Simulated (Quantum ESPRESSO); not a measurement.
# The band structure of ZrSe₂

A single layer of ZrSe₂ with a hexagonal cell, 3.2 Å from its lowest to its highest nuclei, with a = 3.808 Å in the plane. These bands were taken from a PBE calculation with spin–orbit coupling by Quantum ESPRESSO (a plane-wave cutoff of 1415 eV). Dots are the computed points. Zero is the top of the valence band.

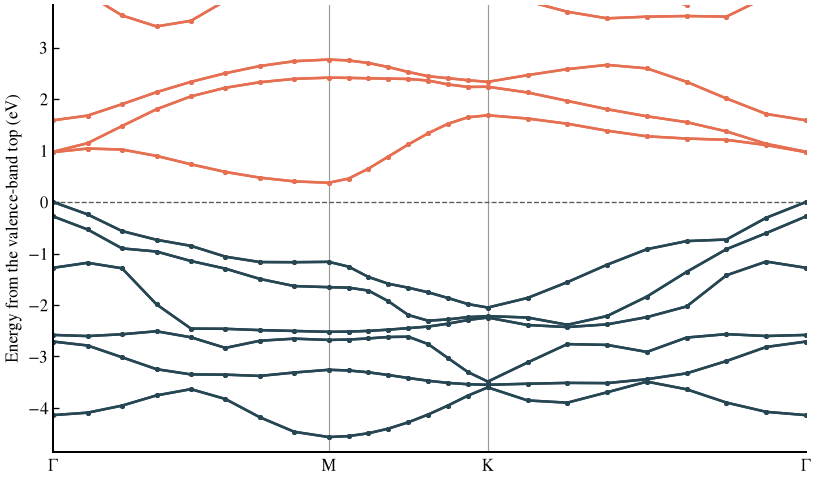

On the lines shown, the highest filled state is at Γ, the lowest empty one at M. That makes an indirect gap of 0.37 eV. Vertical transitions start at 0.97 eV, at Γ. The top valence bands (6 of them) reach down to −4.6 eV. Gaps from PBE tend to fall short of measured ones, often by a third or more.

Measured cost of this study's runs, whether or not they are used above (Quantum ESPRESSO's pw.x, PBE, spin-orbit, ZrSe2, 3 atoms, cutoff 104 Ry), all on 8 MPI ranks of Intel Xeon 6975P-C (Granite Rapids), shared host:

| run | k-mesh | wall time |
| --- | --- | --- |
| SCF | 9×9×1 | 2.4 min |
| bands at fixed density | – | 63 s |

Each time is that of one step. Some steps read the files of earlier runs, which need not all be listed here.

[This study's Quantum ESPRESSO runs used version 7.5.]
